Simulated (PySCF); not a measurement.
**K2 (SMILES [K][K]): BHLYP/def2-TZVP**

What is the energy change on altering one bond length of K2 at BHLYP/def2-TZVP? The job is set up through a Python script.

The results are computed with PySCF 2.14.0.

5 further runs of the same task are left out: 1 that didn't finish, 4 set aside as unsound or not needed.

## (1) Starting point

The species is K2 (2 atoms), meant as a singlet with charge 0. As SMILES, `[K][K]`. The shape comes from GFN2-xTB, which is rough for such elements, and wasn't checked as a minimum.

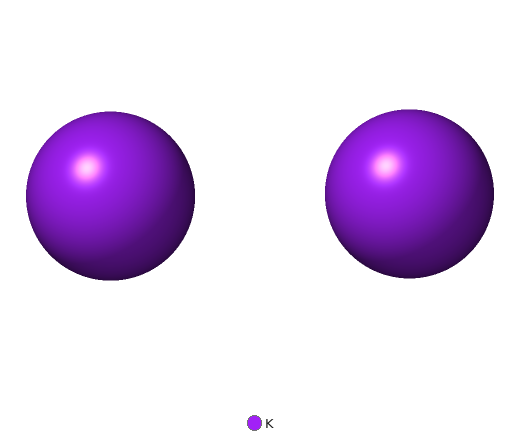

The structure, seen from a chosen angle (potassium purple).

## (2) The energy at BHLYP/def2-TZVP

Input file run.py:

```python
from pyscf import gto, dft

system = gto.M(
    atom=[
    ('K', (0.000000, 0.000000, 0.000000)),
    ('K', (0.000000, 0.000000, 3.390500)),
],
    spin=0,
    basis='def2-tzvp',
    verbose=3,
    max_memory=1860,
)

mf = dft.RKS(system)
mf.xc = 'bhandhlyp'
mf.conv_tol = 1e-10
mf.grids.level = 5
mf.kernel()
if not mf.converged:
    mf = mf.newton().run(mf.mo_coeff, mf.mo_occ)

energy = mf.e_tot
print('E = %.10f Eh' % energy)
```

On the command line:

```bash
$ OMP_NUM_THREADS=1 python run.py
```

Output:

```text
converged SCF energy = -1199.850454988
E = -1199.8504549880 Eh
```

Wall time 3.9 s (1 thread of Arm Neoverse V2, shared host); peak memory 0.31 GiB.

## (3) The distorted shape at the same level

Input file input.py:

```python
from pyscf import gto, dft

mol = gto.M(
    atom='''
K      0.000000     0.000000    -0.961115
K      0.000000     0.000000     6.407116
''',
    basis='def2-tzvp',
    charge=0,
    unit='bohr',
    max_memory=1860,
    verbose=3,
)

mf = dft.RKS(mol, xc='bhandhlyp')
mf.conv_tol = 1e-10
mf.grids.level = 5
mf.kernel()
if not mf.converged:
    mf = mf.newton().run(mf.mo_coeff, mf.mo_occ)

e_tot = mf.e_tot
print('E(%s) = %.9f' % ('BHLYP', e_tot))
```

On the command line:

```bash
$ OMP_NUM_THREADS=1 python input.py
```

Output:

```text
converged SCF energy = -1199.85537457906
E(BHLYP) = -1199.855374579
```

Wall time 3.9 s (1 thread of Arm Neoverse V2, shared host); peak memory 0.31 GiB.

## (4) Results

Level: BHLYP/def2-TZVP.

| quantity | value |
| --- | --- |
| first shape: total energy | -1199.85045 Eh |
| first shape: dipole moment | 0.00 D |
| first shape: HOMO energy | -3.36 eV |
| first shape: LUMO energy | -0.77 eV |
| first shape: HOMO–LUMO gap | 2.59 eV |
| distorted shape: total energy | -1199.85537 Eh |
| distorted shape: dipole moment | 0.00 D |
| distorted shape: HOMO energy | -3.24 eV |
| distorted shape: LUMO energy | -0.85 eV |
| distorted shape: HOMO–LUMO gap | 2.39 eV |
| energy change with the K1–K2 bond stretched from 3.390 to 3.899 Å | -0.134 eV |

With the K1–K2 bond stretched from 3.390 to 3.899 Å the energy falls by 0.13 eV (3.1 kcal/mol). The first shape isn't relaxed at this level, so the change isn't measured from a minimum.
